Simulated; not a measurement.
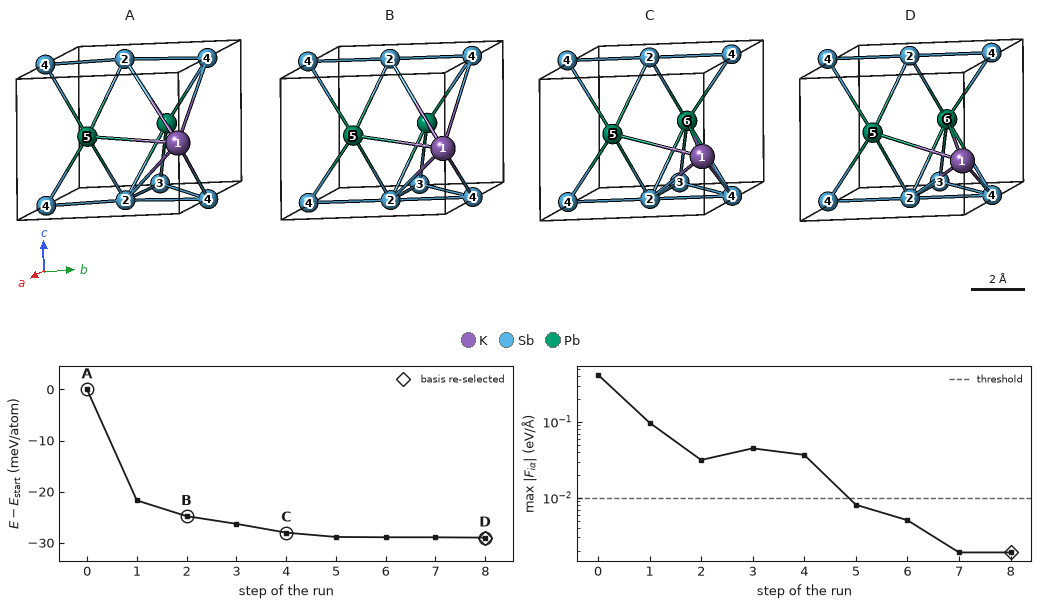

Frames of a relaxation of solid KSb3Pb2 (built on the CsCu3O2-164 type type), marked on the history of the run. Style: ball-and-stick. Shown: the cell of the calculation, slightly off an axis.

Case: shaken.

The calculation used an electronic-structure code, DFT, PBEsol, plane waves, PAW.

Input file:
```yaml
crystal:
  lattice:
    - [6.5195799854, -0.0768780103, 0.0522089928]
    - [-3.3263683026, 5.3876605225, -0.021881966]
    - [0.0450828862, 0.0042102565, 5.5538083499]
  atoms:
    - { symbol: K, position: [-0.0184647481, -0.0129365098, 0.4969051946] }
    - { symbol: Sb, position: [0.5002210207, 0.4769283746, 0.005071187] }
    - { symbol: Sb, position: [0.0127445057, 0.5031675708, 0.0101858477] }
    - { symbol: Sb, position: [0.5457827766, 0.0048603916, -0.0017430828] }
    - { symbol: Pb, position: [0.6503411212, 0.3017617546, 0.4984169671] }
    - { symbol: Pb, position: [0.3491953825, 0.6762868118, 0.5053194098] }
kpoints:
  mp_grid: { grid: [6, 6, 6] }
hamiltonian:
  xc: pbesol
scf:
  occupations: { method: fermi_dirac, width: 0.05 }
relax:
  f_tol: 0.01
  cell: {}
  max_steps: 120
```

Command:
```bash
dft run input.yaml --threads 2 --pin off --max-ram 2211MiB --backend cpu --events-out ev --progress --plain --runs-dir out
```

Describe the path.

Answer. The energy falls by 29.0 meV per atom in 7 accepted moves (8 points after the start). The largest force component goes from 0.42 to 0.0019 eV/Å. The pressure goes from 0.72 to 0.01 GPa. At 1 point the geometry stayed and the basis and grid were re-selected for the new cell (energy shift of 0.1 meV per atom at most each time). The largest move relative to the cell is that of K1, 0.66 Å roughly along [1 0 −3]. By element the largest moves are K 0.66 Å, Sb 0.26 Å, Pb 0.23 Å. The drawn cell changes as follows: a 6.520 → 6.375 Å (−2.2 %), b 6.332 → 6.376 Å (+0.7 %), c 5.554 → 5.593 Å (+0.7 %), α 90.4° → 90.0°, β 89.1° → 90.1°, γ 122.4° → 120.0°; the volume changes by +1.7 %. Among the contacts that change: K1–Sb4 3.990 → 4.809 Å, K1–Sb4 (another image) 4.522 → 3.764 Å, K1–Sb2 4.152 → 4.808 Å, K1–Sb3 4.245 → 4.805 Å. Within 0.06 Å the space group is P1 at the start and P6mm at the end; at a tighter tolerance small leftover displacements or strains of the cell lower it. Cost: 5.5 min on 2 threads of Arm Neoverse V2 (shared host), peak memory 1.1 GiB. From step 0 to 2: Sb4 moves most (0.25 Å), volume +0.7 %, energy −24.8 meV per atom. From step 2 to 4: K1 moves most (0.31 Å), volume +0.8 %, energy −3.2 meV per atom. From step 4 to 8: K1 moves most (0.18 Å), volume +0.2 %, energy −1.0 meV per atom.
